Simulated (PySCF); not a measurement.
**Frequency calculation of CH$_{7}$B**

The run: frequency calculation of CH$_{7}$B. Method and program: RKS PBE0-D4/def2-TZVP, density fitting (PySCF 2.14.0).

The geometry is a transition state. The reaction was set up to form B1–C6 and H2–H5 and to break B1–H2 and H5–C6 (atoms counted from 1 in the order of the input); sticks are drawn by distance alone. The geometry comes from this level: PBE0-D4/def2-TZVP.

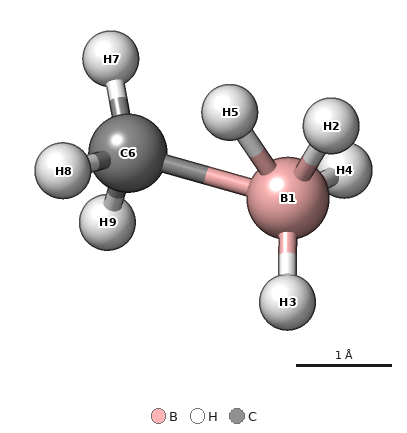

Figure 1. The input geometry (ball-and-stick view, seen at a tilt; atoms are numbered from 1 in the order of the input).

Input file:
```python
import json, numpy as np
from pyscf import gto, scf, dft, mp, cc
EV, BOHR = 27.211386245988, 0.529177210903
mol = gto.M(atom="""
B -0.467521 -0.169432 -0.727624
H -0.467045 0.999291 -1.221871
H 0.176965 -0.833753 -1.479494
H -1.602700 -0.392980 -0.438863
H 0.065655 0.856320 -0.250179
C 0.443099 -0.057427 0.781909
H 0.002271 0.539245 1.581888
H 1.508219 0.164307 0.700558
H 0.341057 -1.105570 1.053677
""", basis="def2-tzvp", charge=0, spin=0, max_memory=7225, verbose=0)
def mean_field(mol, dm=None):
    mf = dft.RKS(mol, xc="pbe0").density_fit()
    mf.conv_tol = 1e-9; mf.grids.level = 4
    mf.kernel(dm0=dm)
    if not mf.converged: mf = mf.newton().run(mf.mo_coeff, mf.mo_occ)
    assert mf.converged
    return mf
def d4(mol):
    from pyscf.dispersion.dftd4 import DFTD4Dispersion
    real = gto.M(atom=[(mol.atom_pure_symbol(i), mol.atom_coord(i)) for i in range(9)], unit='B', charge=mol.charge, spin=None, basis='def2-svp', verbose=0)
    r = DFTD4Dispersion(real, xc="pbe0", atm=True).get_dispersion(grad=True); return r["energy"], r["gradient"]
def energy_and_gradient(mol, dm=None):
    mf = mean_field(mol, dm); e, g = d4(mol)
    return mf, (mf.e_tot + e) * EV, (mf.nuc_grad_method().kernel()[:9] + g) * EV / BOHR
out = {}
from pyscf.hessian import thermo
mf = mean_field(mol); n = mol.natm; h = mf.Hessian().kernel(); x0 = mol.atom_coords()
for i in range(n):
    for a in range(3):
        g = []
        for s in (1, -1):
            x = x0.copy(); x[i, a] += s * 0.005; g.append(d4(mol.set_geom_(x, unit='B', inplace=False))[1])
        h[i, :, a, :] += (g[0] - g[1]) / 0.01
for i in range(n): h[i, i] -= h[i].sum(0)  # translational sum rule: the analytic Hessian lacks the grid's response
w = thermo.harmonic_analysis(mol, h, imaginary_freq=False)['freq_wavenumber']; r = w[w > 0] * 1.239842e-4; T = [298.15, 498.15, 698.15, 898.15]
print("Vibrations: " + " ".join(f"{a:.2f}" for a in w) + f" cm⁻¹, zero-point energy {r.sum() / 2:.6f} eV")
A = [r.sum() / 2 + 8.617333e-5 * t * np.log(1 - np.exp(-r / 8.617333e-5 / t)).sum() for t in T]
out.update(energy=(mf.e_tot + d4(mol)[0]) * EV, converged=True, hessian=(h.transpose(0, 2, 1, 3).reshape(3 * n, -1) * EV / BOHR**2).round(5).tolist(), temperatures=T, free_energy=A)
out['s2'] = mf.spin_square()[0]; out['nelec'] = mol.nelec
print(f"Total energy {out['energy']:.6f} eV, <S^2> {out['s2']:.4f}")
json.dump(out, open("out.json", "w"), default=float)
```

Launched with:
```bash
OMP_NUM_THREADS=4 python run.py
```

What the program printed:
```
Vibrations: -1055.27 200.88 610.37 692.33 907.34 975.72 1015.41 1063.72 1134.03 1152.39 1266.44 1312.84 1474.82 1487.11 2247.23 2474.49 2615.93 2688.20 3069.55 3152.43 3172.59 cm⁻¹, zero-point energy 2.027999 eV
Total energy -1823.779134 eV, <S^2> 0.0000
```

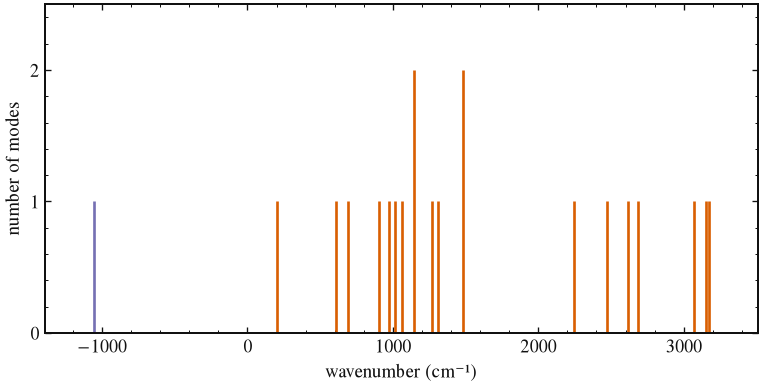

Figure 2. Harmonic vibrational wavenumbers from the force constants; neighbouring modes closer than 19 cm⁻¹ are counted in one stick, and imaginary ones are drawn at negative wavenumbers. 21 modes from 1055i to 3173 cm⁻¹, 1 imaginary beyond 8i (1055i cm⁻¹): a first-order saddle point, if the geometry is stationary.

Key numbers:

- outcome: converged
- total energy: −1823.7791 eV
- hardware: 4 threads of AMD EPYC, 163 GiB of memory available, shared host
- wall time: 62 s (CPU time 3.7 min)
- peak memory: 1.4 GiB
